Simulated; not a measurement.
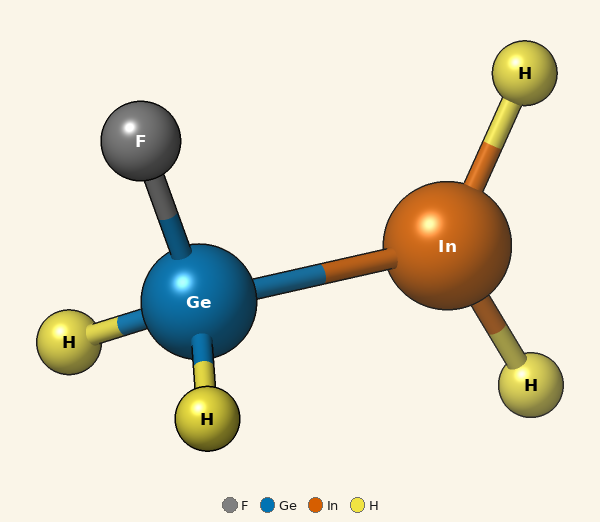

Starting geometry of the run.

The calculation was set up as follows.

```yaml
crystal:
  periodic: [false, false, false]
  atoms:
    - {symbol: F, position_ang: [-2.299712, 0.151335, 0.072286]}
    - {symbol: Ge, position_ang: [-0.782341, -0.191269, -0.744430]}
    - {symbol: In, position_ang: [1.173331, 0.231046, 0.940569]}
    - {symbol: H, position_ang: [-0.929359, -1.649452, -1.233507]}
    - {symbol: H, position_ang: [-0.796080, 0.730711, -1.984015]}
    - {symbol: H, position_ang: [0.840235, 0.760296, 2.543419]}
    - {symbol: H, position_ang: [2.793918, -0.032676, 0.405678]}
basis:
  gaussian: {orbitals: def2-SVP}
hamiltonian: {xc: {name: BLYP}, dispersion: d3bj}
md: {timestep: 0.5 fs, n_steps: 50, ensemble: nvt_langevin, temperature: 300, initial_velocities: maxwell_boltzmann, friction: 0.01, seed: 749}
```

It was started with:

```sh
dft run in.yaml --threads 2 --pin off --events-out ev --progress --plain --max-ram 4352MiB
```

Output (its end):

```
mean field -64464.50314115 eV, -2369.0267948277 hartree, gradient 1.3e-5 eV, S^2 0.000000; 1 other end points of the search recorded, 0 dependent functions left out
the calculation of the forces begins
reference -64464.50351828 eV, -2369.0268086869 hartree; 33, 33 occupied and 59, 59 virtual orbitals, 1047 factors
md step    50: t =    25.00 fs  T =   181.5 K  F+E_penalty+E_count = -64464.75800140 eV  E_kin = 0.164231 eV  (26 SCF iters)
Total energy: -64464.75837853 eV, -2369.0361746282 hartree
Atom 0 at    -2.374418     0.257849     0.079522 Å, force     0.984251    -0.222669    -0.507863 eV/Å
Atom 1 at    -0.793320    -0.236702    -0.706492 Å, force    -1.032074    -0.228527    -0.462399 eV/Å
Atom 2 at     1.176070     0.223183     0.918437 Å, force     0.032651     0.263098    -0.059468 eV/Å
Atom 3 at    -1.026794    -1.715656    -1.215294 Å, force    -0.037123     0.166716     0.189606 eV/Å
Atom 4 at    -0.631819     0.569360    -2.068287 Å, force    -0.188590     0.033116     0.323417 eV/Å
Atom 5 at     0.660744     1.006362     2.342089 Å, force    -0.064767     0.164423     0.600293 eV/Å
Atom 6 at     2.833892     0.131665     0.466619 Å, force     0.305652    -0.176158    -0.083585 eV/Å
Dipole moment:     0.533783    -0.139202    -0.010253 e Å
```

Self-consistency was reached.

The calculation behind this (7 atoms in its input) needed 87 s of wall time on 2 threads of Arm Neoverse V1. The host was shared with other jobs. The program was a development build.
